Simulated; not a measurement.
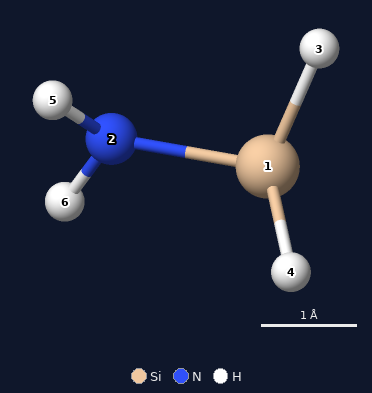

*The input geometry (ball-and-stick view, seen at an oblique angle; atoms are numbered from 1 in the order of the input).*

Bond lengths as drawn: H–N 1.01 Å, H–Si 1.49 Å and N–Si 1.72 Å.

**Run report: SiNH$_{4}$, geometry relaxation**

System: SiNH$_{4}$, multiplicity 2.
Method: PBE0/def2-SVP, UKS.

Figures and captions count atoms from 1; the log counts them from 0 in places.

## Output
```
The last accepted step is kept in runs//last_step.txt (removed where the run ends without a failure and the disk answers)
Functional definition: PBE0
  name "PBE0"
  parameter a = 0.25
  parameter kappa = 0.804
  parameter beta = 0.06672455060314922
  exchange = (1 - a)*pbe_x(kappa = kappa, mu = beta*pi^2/3) + a*exact_x
  correlation = pbe_c(beta = beta)
551 factors; integrals over basis functions are off by at most 3.5e-4 eV
mean field evaluation 1: about -9418.2777 eV, gradient 3.4e1 eV
mean field evaluation 2: about -9408.8165 eV, gradient 5.3e1 eV
mean field evaluation 4: about -9422.8900 eV, gradient 9.0e-1 eV
mean field evaluation 8: about -9422.9034 eV, gradient 2.2e-2 eV
mean field evaluation 16: about -9422.9034 eV, gradient 2.0e-5 eV
mean field -9422.90342540 eV, -346.2853138099 hartree, gradient 2.0e-5 eV, S^2 0.751745; 0 other end points of the search recorded, 0 dependent functions left out
the calculation of the forces begins
reference -9422.90344843 eV, -346.2853146563 hartree; 13, 12 occupied and 39, 40 virtual orbitals, 551 factors
relax step   1: F+E_penalty+E_count = -9422.90342540 eV  Δ(F+E_penalty+E_count) = +0.000e0 eV  max|allowed force component| = 2.978e-1 eV/Å  Δτ_max = 0.0000 Å  (25 SCF iters, accepted)
these checks for a lower state are left out or cut short: starts, cluster_reference, orbital_swaps, neighbouring_geometries, increment
551 factors; integrals over basis functions are off by at most 3.6e-4 eV
mean field -9422.93106920 eV, -346.2863297011 hartree, gradient 2.5e-5 eV, S^2 0.751795; 0 other end points of the search recorded, 0 dependent functions left out
the calculation of the forces begins
reference -9422.93109231 eV, -346.2863305504 hartree; 13, 12 occupied and 39, 40 virtual orbitals, 551 factors
relax step   2: F+E_penalty+E_count = -9422.93106920 eV  Δ(F+E_penalty+E_count) = -2.764e-2 eV  max|allowed force component| = 3.113e-1 eV/Å  Δτ_max = 0.1051 Å  (27 SCF iters, accepted)
these checks for a lower state are left out or cut short: starts, cluster_reference, orbital_swaps, neighbouring_geometries, increment
551 factors; integrals over basis functions are off by at most 3.7e-4 eV
mean field -9422.94293962 eV, -346.2867659309 hartree, gradient 7.5e-6 eV, S^2 0.751796; 0 other end points of the search recorded, 0 dependent functions left out
the calculation of the forces begins
reference -9422.94296285 eV, -346.2867667847 hartree; 13, 12 occupied and 39, 40 virtual orbitals, 551 factors
relax step   3: F+E_penalty+E_count = -9422.94293962 eV  Δ(F+E_penalty+E_count) = -1.187e-2 eV  max|allowed force component| = 5.755e-1 eV/Å  Δτ_max = 0.1021 Å  (28 SCF iters, accepted)
these checks for a lower state are left out or cut short: starts, cluster_reference, orbital_swaps, neighbouring_geometries, increment
551 factors; integrals over basis functions are off by at most 3.7e-4 eV
mean field evaluation 32: about -9422.9521 eV, gradient 5.0e-2 eV
mean field -9422.95792208 eV, -346.2873165263 hartree, gradient 1.1e-5 eV, S^2 0.751828; 0 other end points of the search recorded, 0 dependent functions left out
the calculation of the forces begins
reference -9422.95794527 eV, -346.2873173783 hartree; 13, 12 occupied and 39, 40 virtual orbitals, 551 factors
relax step   4: F+E_penalty+E_count = -9422.95792208 eV  Δ(F+E_penalty+E_count) = -1.498e-2 eV  max|allowed force component| = 4.557e-1 eV/Å  Δτ_max = 0.0747 Å  (27 SCF iters, accepted)
these checks for a lower state are left out or cut short: starts, cluster_reference, orbital_swaps, neighbouring_geometries, increment
551 factors; integrals over basis functions are off by at most 4.2e-4 eV
mean field -9422.98191133 eV, -346.2881981149 hartree, gradient 4.1e-5 eV, S^2 0.752196; 0 other end points of the search recorded, 0 dependent functions left out
the calculation of the forces begins
reference -9422.98193384 eV, -346.2881989419 hartree; 13, 12 occupied and 39, 40 virtual orbitals, 551 factors
relax step   5: F+E_penalty+E_count = -9422.98191133 eV  Δ(F+E_penalty+E_count) = -2.399e-2 eV  max|allowed force component| = 7.144e-1 eV/Å  Δτ_max = 0.2000 Å  (28 SCF iters, accepted)
these checks for a lower state are left out or cut short: starts, cluster_reference, orbital_swaps, neighbouring_geometries, increment
551 factors; integrals over basis functions are off by at most 4.3e-4 eV
mean field -9423.03307492 eV, -346.2900783422 hartree, gradient 9.7e-6 eV, S^2 0.752144; 0 other end points of the search recorded, 0 dependent functions left out
the calculation of the forces begins
reference -9423.03309733 eV, -346.2900791657 hartree; 13, 12 occupied and 39, 40 virtual orbitals, 551 factors
relax step   6: F+E_penalty+E_count = -9423.03307492 eV  Δ(F+E_penalty+E_count) = -5.116e-2 eV  max|allowed force component| = 3.396e-1 eV/Å  Δτ_max = 0.1989 Å  (27 SCF iters, accepted)
these checks for a lower state are left out or cut short: starts, cluster_reference, orbital_swaps, neighbouring_geometries, increment
551 factors; integrals over basis functions are off by at most 6.3e-4 eV
mean field -9423.03745482 eV, -346.2902393003 hartree, gradient 2.6e-5 eV, S^2 0.752162; 0 other end points of the search recorded, 0 dependent functions left out
the calculation of the forces begins
reference -9423.03747711 eV, -346.2902401196 hartree; 13, 12 occupied and 39, 40 virtual orbitals, 551 factors
relax step   7: F+E_penalty+E_count = -9423.03745482 eV  Δ(F+E_penalty+E_count) = -4.380e-3 eV  max|allowed force component| = 1.133e-1 eV/Å  Δτ_max = 0.1768 Å  (27 SCF iters, accepted)
these checks for a lower state are left out or cut short: starts, cluster_reference, orbital_swaps, neighbouring_geometries, increment
551 factors; integrals over basis functions are off by at most 4.8e-4 eV
mean field evaluation 64: about -9423.0407 eV, gradient 1.9e-5 eV
mean field -9423.04073605 eV, -346.2903598834 hartree, gradient 1.9e-5 eV, S^2 0.752164; 0 other end points of the search recorded, 0 dependent functions left out
the calculation of the forces begins
reference -9423.04075840 eV, -346.2903607049 hartree; 13, 12 occupied and 39, 40 virtual orbitals, 551 factors
relax step   8: F+E_penalty+E_count = -9423.04073605 eV  Δ(F+E_penalty+E_count) = -3.281e-3 eV  max|allowed force component| = 3.277e-2 eV/Å  Δτ_max = 0.0783 Å  (28 SCF iters, accepted)
these checks for a lower state are left out or cut short: starts, cluster_reference, orbital_swaps, neighbouring_geometries, increment
551 factors; integrals over basis functions are off by at most 4.8e-4 eV
mean field -9423.04079718 eV, -346.2903621300 hartree, gradient 2.0e-5 eV, S^2 0.752175; 0 other end points of the search recorded, 0 dependent functions left out
the calculation of the forces begins
reference -9423.04081952 eV, -346.2903629509 hartree; 13, 12 occupied and 39, 40 virtual orbitals, 551 factors
relax step   9: F+E_penalty+E_count = -9423.04079718 eV  Δ(F+E_penalty+E_count) = -6.113e-5 eV  max|allowed force component| = 1.931e-2 eV/Å  Δτ_max = 0.0066 Å  (23 SCF iters, accepted)
these checks for a lower state are left out or cut short: starts, cluster_reference, orbital_swaps, neighbouring_geometries, increment
551 factors; integrals over basis functions are off by at most 4.8e-4 eV
mean field -9423.04086988 eV, -346.2903648017 hartree, gradient 6.6e-5 eV, S^2 0.752169; 0 other end points of the search recorded, 0 dependent functions left out
the calculation of the forces begins
reference -9423.04089223 eV, -346.2903656229 hartree; 13, 12 occupied and 39, 40 virtual orbitals, 551 factors
relax step  10: F+E_penalty+E_count = -9423.04086988 eV  Δ(F+E_penalty+E_count) = -7.270e-5 eV  max|allowed force component| = 4.495e-3 eV/Å  Δτ_max = 0.0032 Å  (20 SCF iters, accepted)
```

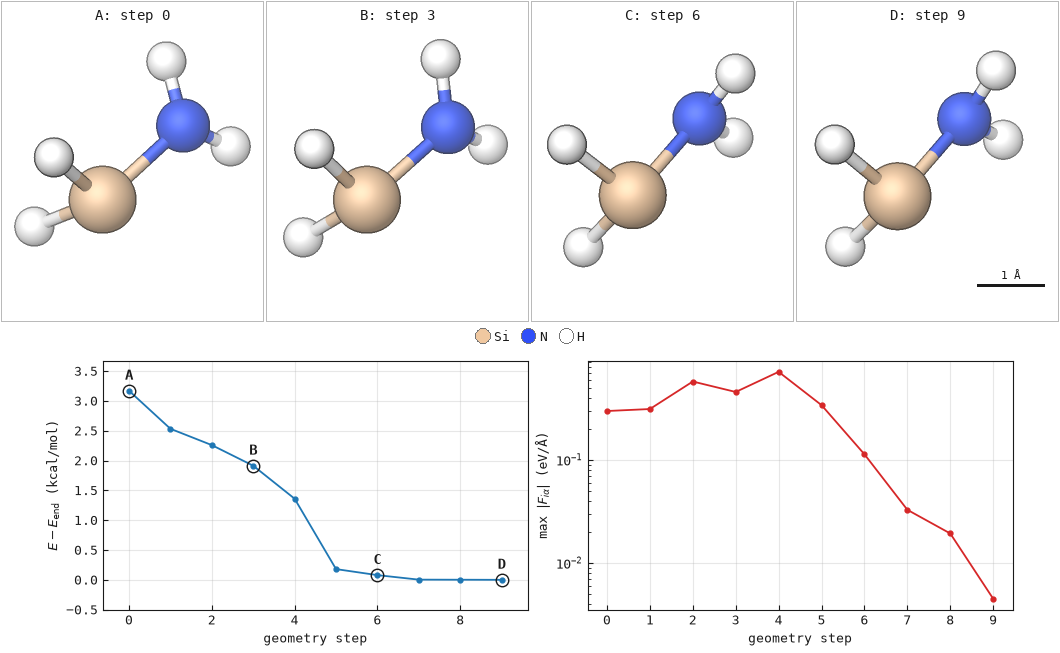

*Frames of the relaxation (ball-and-stick view, seen at a tilt) above the curves, on which the letters mark them (the first geometry is step 0 here and step 1 in the log).*

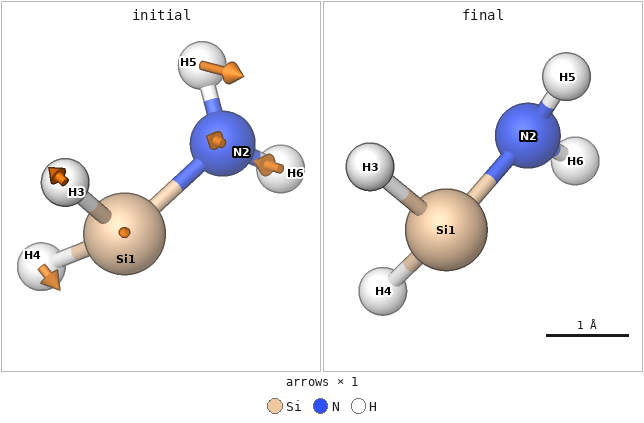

*Before (left) and after (right) the relaxation, at one scale (ball-and-stick view, seen at a tilt). The orange arrows give the displacements, at true length.*

H5 moves most after the best rigid fit: 0.74 Å. By element the largest moves are H 0.74 Å, N 0.30 Å, Si 0.11 Å. Distances before and after: Si1–N2 1.720 → 1.739 Å, Si1–H3 1.486 → 1.502 Å, N2–H5 1.007 → 1.015 Å. Among the angles that change: N2–Si1–H4 116.0° → 107.4°, H3–Si1–H4 107.3° → 110.0°. Over 9 geometry steps the energy falls by 3.17 kcal/mol. The largest force component goes from 0.3 to 0.0045 eV/Å. (Atoms are counted from 1 in the order of the input.)

```
551 factors; integrals over basis functions are off by at most 4.8e-4 eV
mean field -9423.04086988 eV, -346.2903648017 hartree, gradient 6.6e-5 eV, S^2 0.752169; 1 other end points of the search recorded, 0 dependent functions left out
the calculation of the forces begins
reference -9423.04089223 eV, -346.2903656229 hartree; 13, 12 occupied and 39, 40 virtual orbitals, 551 factors
Total energy: -9423.04089223 eV, -346.2903656229 hartree
Atom 0 at    -0.498570    -0.306877    -0.343578 Å, force    -0.000773     0.003654    -0.001233 eV/Å
Atom 1 at     0.587793     0.610543     0.657450 Å, force    -0.002110    -0.000660    -0.002015 eV/Å
Atom 2 at    -1.895549     0.130992    -0.008601 Å, force     0.004495    -0.001177    -0.001973 eV/Å
Atom 3 at    -0.182775     0.028486    -1.773020 Å, force    -0.002157    -0.001185     0.004430 eV/Å
Atom 4 at     0.423933     0.656614     1.657818 Å, force    -0.002033    -0.000367     0.002695 eV/Å
Atom 5 at     1.583497     0.586592     0.463239 Å, force     0.002579    -0.000265    -0.001904 eV/Å
Dipole moment:     0.249205     0.011534     0.241303 e Å
```

## Trajectory as extended XYZ (Å, eV, eV/Å), 10 frames, from step=1 to step=10
```
6
Properties=species:S:1:pos:R:3:forces:R:3 step=1 energy=-9422.90343
Si   -0.4130   -0.2927   -0.4224   -0.0956  -0.0868  -0.0610
N     0.6118    0.3487    0.8013    0.0535  -0.1740   0.0094
H    -1.8132   -0.2171    0.0689   -0.2042  -0.0102   0.0791
H    -0.3679    0.4027   -1.7440    0.0608  -0.0034  -0.2801
H     0.3916    1.2382    1.2195   -0.1124   0.2849   0.2904
H     1.6091    0.2265    0.7299    0.2978  -0.0105  -0.0378
6
Properties=species:S:1:pos:R:3:forces:R:3 step=2 energy=-9422.93107
Si   -0.4305   -0.2719   -0.4205   -0.0051  -0.2321  -0.1005
N     0.6250    0.3488    0.7969   -0.0403   0.3113   0.0732
H    -1.8374   -0.1806    0.0773    0.0028   0.1018   0.0116
H    -0.3404    0.3430   -1.7940   -0.0031   0.0152   0.0246
H     0.3716    1.1923    1.3119    0.0861  -0.2344  -0.0130
H     1.6300    0.2748    0.6817   -0.0405   0.0381   0.0041
6
Properties=species:S:1:pos:R:3:forces:R:3 step=3 energy=-9422.94294
Si   -0.4326   -0.2911   -0.4189   -0.0709  -0.1015  -0.0398
N     0.6345    0.3466    0.7853   -0.0279   0.5755   0.1849
H    -1.8384   -0.1102    0.0771    0.1008   0.0549  -0.0046
H    -0.3269    0.2927   -1.8112    0.0271  -0.0098   0.1052
H     0.3387    1.1301    1.3859    0.2604  -0.5716  -0.3362
H     1.6430    0.3381    0.6350   -0.2895   0.0526   0.0905
6
Properties=species:S:1:pos:R:3:forces:R:3 step=4 energy=-9422.95792
Si   -0.4385   -0.3058   -0.4166   -0.0651  -0.0547   0.0318
N     0.6362    0.3506    0.7702   -0.0364   0.4557   0.1246
H    -1.8322   -0.0565    0.0811    0.0618   0.0214  -0.0144
H    -0.3078    0.2566   -1.8129    0.0288  -0.0030   0.0593
H     0.3213    1.0719    1.4295    0.2273  -0.4418  -0.3059
H     1.6393    0.3895    0.6021   -0.2164   0.0224   0.1045
6
Properties=species:S:1:pos:R:3:forces:R:3 step=5 energy=-9422.98191
Si   -0.4602   -0.3606   -0.3976    0.0452   0.2088  -0.1937
N     0.6249    0.4904    0.6338    0.3712   0.3737   0.7144
H    -1.8182    0.0429    0.0716   -0.1656  -0.0452   0.0891
H    -0.2874    0.1847   -1.7859    0.0070  -0.2062  -0.1969
H     0.3177    0.8928    1.5183   -0.0319  -0.2212  -0.1915
H     1.6415    0.4561    0.6131   -0.2259  -0.1098  -0.2213
6
Properties=species:S:1:pos:R:3:forces:R:3 step=6 energy=-9423.03307
Si   -0.4768   -0.3105   -0.3632   -0.2520  -0.1719  -0.1010
N     0.6028    0.5688    0.6539    0.0644   0.2482   0.3396
H    -1.8714    0.0958    0.0187    0.0167   0.0035   0.0144
H    -0.2207    0.0751   -1.7893    0.0425   0.0037  -0.0600
H     0.3816    0.7432    1.6328    0.0626  -0.0911  -0.2156
H     1.6029    0.5338    0.5003    0.0657   0.0074   0.0226
6
Properties=species:S:1:pos:R:3:forces:R:3 step=7 energy=-9423.03745
Si   -0.5164   -0.3070   -0.3198    0.0196  -0.0102  -0.1133
N     0.5798    0.6063    0.6692   -0.0368   0.0162  -0.0278
H    -1.9135    0.1681   -0.0471   -0.0285  -0.0045   0.0361
H    -0.1552   -0.0062   -1.7454   -0.0029  -0.0119  -0.0063
H     0.4618    0.5913    1.6748    0.0277   0.0404   0.1067
H     1.5619    0.6538    0.4216    0.0209  -0.0300   0.0045
6
Properties=species:S:1:pos:R:3:forces:R:3 step=8 energy=-9423.04074
Si   -0.4989   -0.3056   -0.3436   -0.0202  -0.0328   0.0018
N     0.5877    0.6061    0.6601    0.0302   0.0291   0.0036
H    -1.8965    0.1313   -0.0123   -0.0017   0.0055   0.0053
H    -0.1840    0.0272   -1.7732    0.0099   0.0101  -0.0008
H     0.4272    0.6576    1.6608   -0.0114  -0.0093  -0.0099
H     1.5828    0.5897    0.4615   -0.0067  -0.0026   0.0001
6
Properties=species:S:1:pos:R:3:forces:R:3 step=9 energy=-9423.04080
Si   -0.4983   -0.3090   -0.3424    0.0001   0.0193  -0.0161
N     0.5877    0.6110    0.6561   -0.0069  -0.0054   0.0179
H    -1.8944    0.1313   -0.0087   -0.0033  -0.0057   0.0034
H    -0.1824    0.0305   -1.7706   -0.0026  -0.0124  -0.0069
H     0.4223    0.6570    1.6564    0.0095   0.0028  -0.0012
H     1.5835    0.5855    0.4624    0.0033   0.0013   0.0029
6
Properties=species:S:1:pos:R:3:forces:R:3 step=10 energy=-9423.04087
Si   -0.4986   -0.3069   -0.3436   -0.0008   0.0037  -0.0012
N     0.5878    0.6105    0.6574   -0.0021  -0.0007  -0.0020
H    -1.8955    0.1310   -0.0086    0.0045  -0.0012  -0.0020
H    -0.1828    0.0285   -1.7730   -0.0022  -0.0012   0.0044
H     0.4239    0.6566    1.6578   -0.0020  -0.0004   0.0027
H     1.5835    0.5866    0.4632    0.0026  -0.0003  -0.0019
```

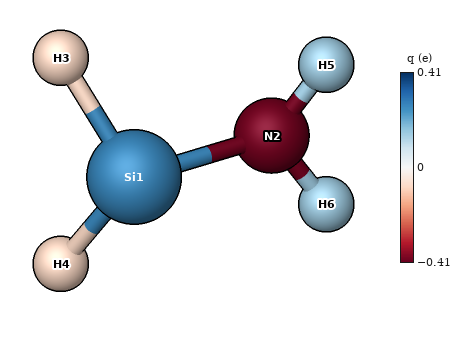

*Mulliken charges, as the colour of each atom (ball-and-stick view, seen at a tilt; atoms are numbered from 1 in the order of the input).*

By element: Si +0.26, N −0.39 and H −0.08 to +0.14 e.

This output came from the following input.

## Input
```yaml
crystal:
  periodic: [false, false, false]
  atoms:
    - symbol: Si
      position_ang: [-0.413010, -0.292700, -0.422350]
    - symbol: "N"
      position_ang: [0.611760, 0.348670, 0.801280]
    - symbol: H
      position_ang: [-1.813170, -0.217090, 0.068940]
    - symbol: H
      position_ang: [-0.367930, 0.402730, -1.743970]
    - symbol: H
      position_ang: [0.391580, 1.238230, 1.219480]
    - symbol: H
      position_ang: [1.609100, 0.226510, 0.729930]
basis:
  gaussian:
    orbitals: def2-SVP
magnetization:
  spin_polarized: true
  initial_magnetization: 1
hamiltonian:
  xc: {name: PBE0}
relax: {}
```

Command:
```bash
dft run in.yaml --threads 1 --pin off --max-ram 3480MiB --events-out events.jsonl --progress --plain --runs-dir runs
```

## Summary

- outcome: converged
- total energy: −346.290366 hartree
- basis functions: 52
- largest force: 0.005 eV/Å
- ⟨S²⟩: 0.752
- SCF solution under orbital rotations: stable
- dipole moment: 1.67 D
- hardware: 1 thread of AMD EPYC (Zen 5), 176 GiB of memory available, shared host
- wall time: 8.4 s
- peak memory: 0.13 GiB
